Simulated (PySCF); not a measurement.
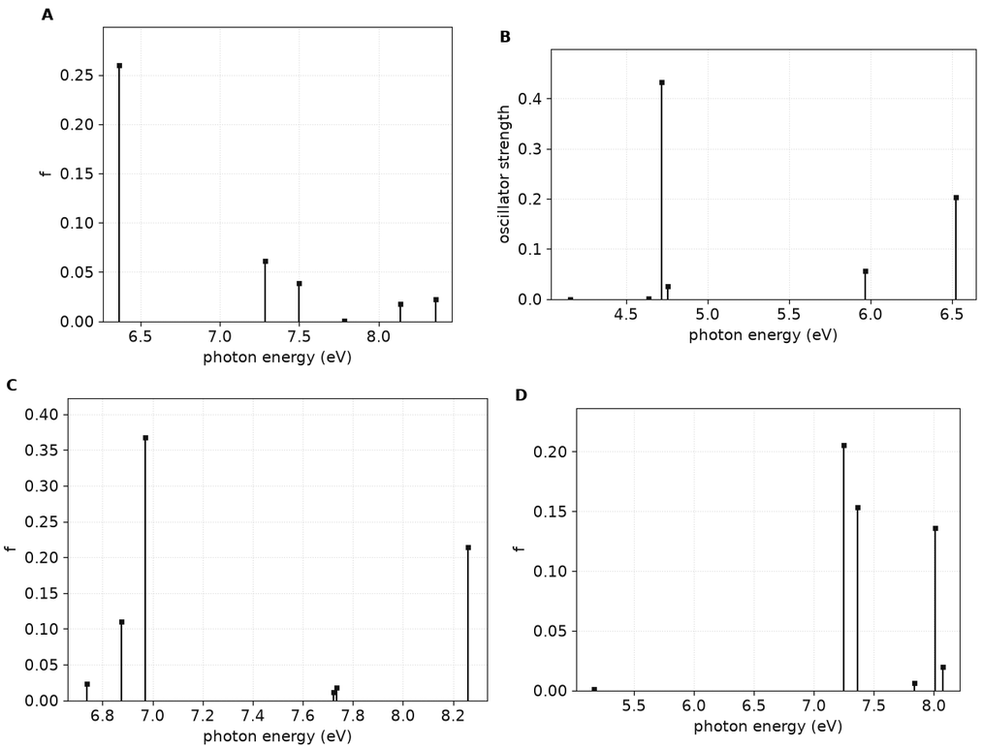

Vertical TDDFT excitations, ωB97X-D/def2-SVPD (IEF-PCM chloroform) in PySCF, at a PBE0-D3(BJ)/def2-SVP geometry (no frequency check). Each panel shows the lowest singlet states that were computed.

> Assign the panels.
1. SiPH₅ (SiH3PH2), SMILES [SiH3]P
2. C₆H₄ClNO₂, SMILES O=[N+]([O-])c1ccc(Cl)cc1
3. C₅H₆BF₃, SMILES FB(F)[C@@H]1C=C[C@@H](F)C1
4. C₄H₁₁NO₂Si, SMILES C/N=C/CO[SiH2]OC

A: 3 (S1 at 6.37 eV, brightest at 6.37 eV)
B: 2 (S1 at 4.16 eV, brightest at 4.72 eV)
C: 1 (S1 at 6.74 eV, brightest at 6.97 eV)
D: 4 (S1 at 5.17 eV, brightest at 7.25 eV)

Limits of at least one run: core orbitals are frozen in the response; one conformer of a flexible molecule.

Cost: 4 timed runs behind this (TDDFT wB97X-D/def2-SVPD; inputs of 7 to 19 atoms) needed 3.1 to 72 s of wall time each, on one thread of Arm Neoverse V1. The hosts were shared with other jobs, which can slow a run.
